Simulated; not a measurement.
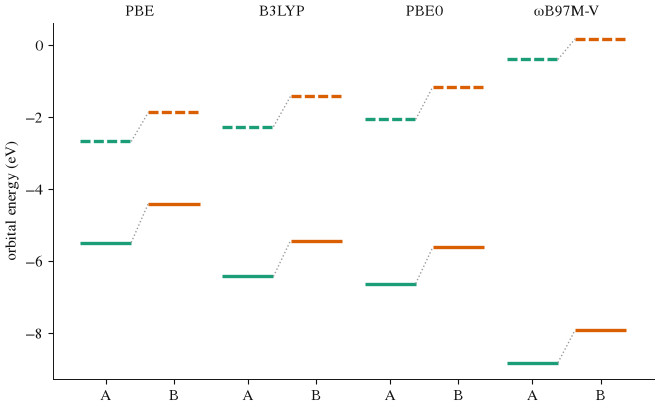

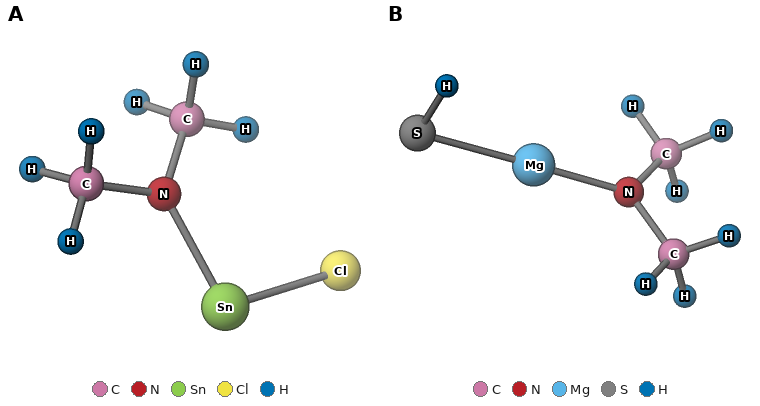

One change: A, C₂H₆ClNSn (SMILES C[N](C)[Sn][Cl]), becomes B, C₂H₇MgNS (SMILES C[N](C)[Mg][SH]). SnCl (bound through Sn) on N is replaced by MgHS (bound through Mg). HOMO (solid) and LUMO (dashed) computed in def2-TZVPP at PBE0-D4/def2-TZVP geometries, both minima by their frequencies, gas phase. Empty levels above zero depend strongly on the basis.

What does the change do to HOMO and LUMO?

Answer. PBE: the HOMO rises by 1.08 eV, the LUMO rises by 0.81 eV, and the separation goes from 2.81 to 2.53 eV. B3LYP: the HOMO rises by 0.99 eV, the LUMO rises by 0.85 eV, and the separation goes from 4.16 to 4.01 eV. PBE0: the HOMO rises by 1.01 eV, the LUMO rises by 0.90 eV, and the separation goes from 4.56 to 4.45 eV. ωB97M-V: the HOMO rises by 0.90 eV, the LUMO rises by 0.57 eV, and the separation goes from 8.42 to 8.09 eV.

Do the functionals agree on the effect?

Answer. They agree on the direction for both levels; the HOMO shift lies between 0.90 and 1.08 eV and the LUMO shift between 0.57 and 0.90 eV, while the separations themselves differ by up to 5.6 eV between functionals.

Caveats: core potentials past krypton; spin-orbit coupling is left out, and with Sn it can shift these values; one conformer of each flexible molecule.
